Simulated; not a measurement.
## Atomic calculation, with input and output: Ra (charge +1.625)

System: Ra with charge +1.625 in the configuration [Rn] 7s0.375 (7s: 0.375 up, 0 down).
Method: scalar-relativistic Kohn-Sham, BLYP, spin-polarised, spherical densities, finite nucleus (the in-house radial solver).

### Input file
```
Z 88
configuration [Rn] 7s0.375 7s0
relativity scalar-relativistic
functional b88,lyp
spin polarised
nucleus finite rms 5.7211 fm
c 137.035999084
```

Energies in input and log are in hartree, lengths in bohr (the nuclear radius in fm).

Hardware: 1 CPU thread, shared host.

### Log
```
1s      1   1.0000       -3827.02947624
2s      1   1.0000        -703.70534278
2p      1   3.0000        -593.34345413
3s      1   1.0000        -174.82447913
3p      1   3.0000        -143.80379064
3d      1   5.0000        -114.94621241
4s      1   1.0000         -43.14411093
4p      1   3.0000         -32.98909455
4d      1   5.0000         -22.11734492
4f      1   7.0000         -10.36596168
5s      1   1.0000          -9.25177706
5p      1   3.0000          -6.21644041
5d      1   5.0000          -2.89330972
6s      1   1.0000          -1.63346044
6p      1   3.0000          -0.95385599
7s      1   0.3750          -0.40089897
1s      2   1.0000       -3827.02937357
2s      2   1.0000        -703.70528346
2p      2   3.0000        -593.34340012
3s      2   1.0000        -174.82441663
3p      2   3.0000        -143.80372877
3d      2   5.0000        -114.94615312
4s      2   1.0000         -43.14401376
4p      2   3.0000         -32.98898783
4d      2   5.0000         -22.11722492
4f      2   7.0000         -10.36583689
5s      2   1.0000          -9.25156198
5p      2   3.0000          -6.21616864
5d      2   5.0000          -2.89286249
6s      2   1.0000          -1.63257000
6p      2   3.0000          -0.95211519
7s      2   0.0000          -0.39582515
Etot -24963.718304693462
Ekin 28829.63735840682
Encl -62726.0776188719
Eh 9369.757258694532
Exc -437.03530292291316
err 1.555640606012585e-08
it 15
```

### Orbitals

```
orbital  occupation  energy (eV)  ⟨r⟩ (bohr)  outer maximum (bohr)
  1s up           1    −104138.8     0.01457               0.00879
1s down           1    −104138.8     0.01457               0.00879
  2s up           1     −19148.8     0.06121                0.0517
2s down           1     −19148.8     0.06121                0.0517
  2p up           3     −16145.7     0.05639                0.0436
2p down           3     −16145.7     0.05639                0.0436
  3s up           1      −4757.2      0.1579                 0.146
3s down           1      −4757.2      0.1579                 0.146
  3p up           3      −3913.1      0.1611                 0.148
3p down           3      −3913.1      0.1611                 0.148
  3d up           5      −3127.8      0.1463                 0.120
3d down           5      −3127.8      0.1463                 0.120
  4s up           1      −1174.0      0.3440                 0.326
4s down           1      −1174.0      0.3440                 0.326
  4p up           3     −897.679      0.3687                 0.346
4p down           3     −897.676      0.3687                 0.346
  4d up           5     −601.844      0.3843                 0.350
4d down           5     −601.840      0.3843                 0.350
  4f up           7     −282.072      0.3877                 0.308
4f down           7     −282.069      0.3877                 0.308
  5s up           1     −251.754      0.7316                 0.689
5s down           1     −251.748      0.7316                 0.689
  5p up           3     −169.158      0.8254                 0.765
5p down           3     −169.151      0.8254                 0.765
  5d up           5      −78.731      0.9958                 0.881
5d down           5      −78.719      0.9958                 0.881
  6s up           1      −44.449       1.670                  1.52
6s down           1      −44.424       1.670                  1.52
  6p up           3      −25.956       2.076                  1.83
6p down           3      −25.908       2.073                  1.83
  7s up       0.375      −10.909       4.067                  3.70
7s down           0      −10.771       4.073                  3.71
```

### Slater integrals of the outer shells (hartree)

```csv
integral,value
"F0(7s,7s)",0.2212
"F0(7s,6p)",0.2670
"G1(7s,6p)",0.0303
"F0(7s,6s)",0.2745
"G0(7s,6s)",0.0129
"F0(7s,5d)",0.2868
"G2(7s,5d)",0.0117
"F0(6p,6p)",0.4337
```

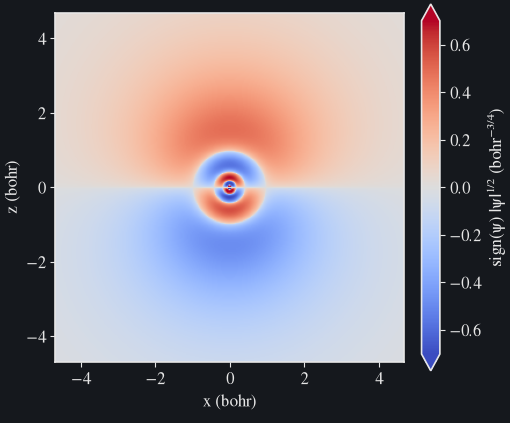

Fig. 1: The 6p(z) orbital of down spin. The radial function comes from the spherical calculation and is multiplied by a real spherical harmonic; the overall sign is chosen so that the largest lobe of P(r) is positive; at the scalar-relativistic level it is the large component. In the xz plane through the nucleus, the colour gives the signed square root of ψ. It has the nodal plane xy and 4 radial nodes, at r = 0.0631, 0.180, 0.419 and 0.978 bohr. The outermost maximum of P² lies at 1.83 bohr, ⟨r⟩ = 2.07 bohr, 90 % of the charge lies within 3.00 bohr, and the eigenvalue is −25.9 eV, with 3 electrons in the shell for this spin.

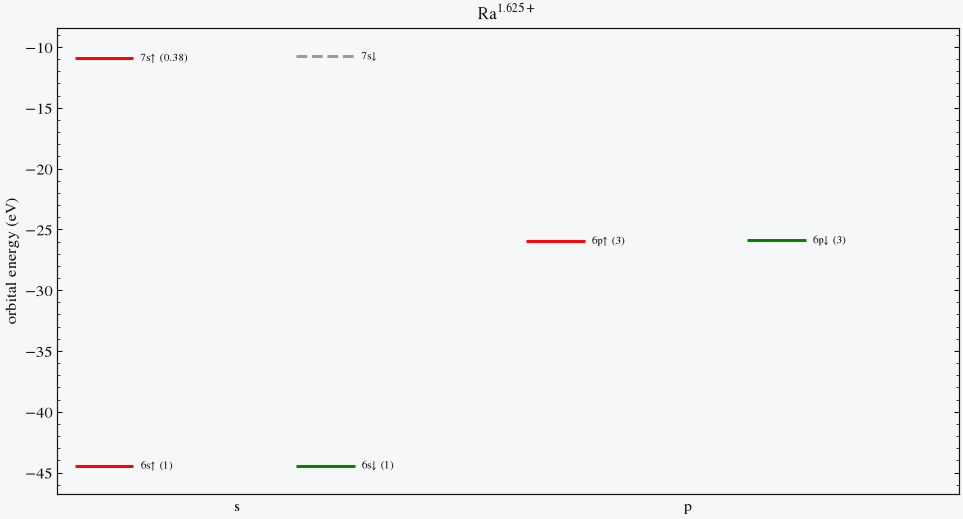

Fig. 2: The outer levels are drawn (occupations in brackets, up spins at the left of each column and down spins at the right, empty levels dashed). The highest occupied level is 7s up at −10.9 eV. From the top down the occupied levels run 7s up (−10.9 eV), 6p down (−25.9 eV), 6p up (−26.0 eV), 6s down (−44.4 eV), 6s up (−44.4 eV). The lowest empty level drawn is 7s down at −10.8 eV. The largest exchange splitting (down less up) among the shells drawn in both spins is that of 7s, 0.138 eV.

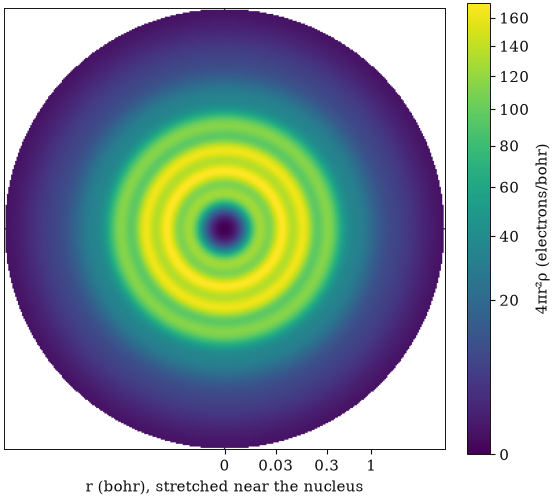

Fig. 3: The radial density 4πr²ρ as a disc about the nucleus, with the radius drawn as r to the power 0.3. There are 4 maxima, at r = 0.00933, 0.0451, 0.126 and 0.315 bohr, parted by minima at 0.0186, 0.0797 and 0.224 bohr, inside which lie 1.9, 10.9 and 30.1 electrons. The configuration has 7 principal shells, so not every shell has a maximum of its own.

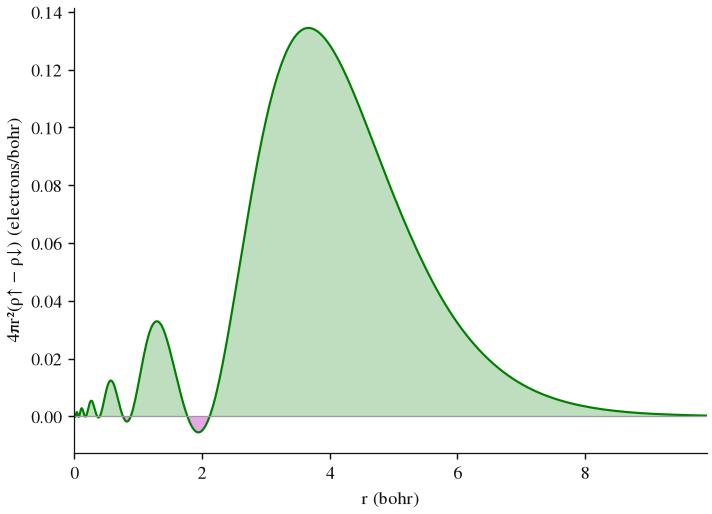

Fig. 4: The radial spin density. The curve integrates to 0.375 unpaired electrons, held by 7s (+0.375). Its largest value, 0.134 electrons/bohr, lies near r = 3.7 bohr. Regions of the opposite sign are negligible.

### Key numbers

```tsv
quantity	value
outcome	converged
total energy	−24963.7183 hartree
kinetic energy	28829.6374 hartree
electron–nucleus energy	−62726.0776 hartree
Hartree energy	9369.7573 hartree
exchange–correlation energy	−437.035303 hartree
radius at density 0.001 e/bohr³	4.24 bohr
SCF iterations	15
```

The run behind this took 0.42 s of wall time on one thread (processor not recorded).
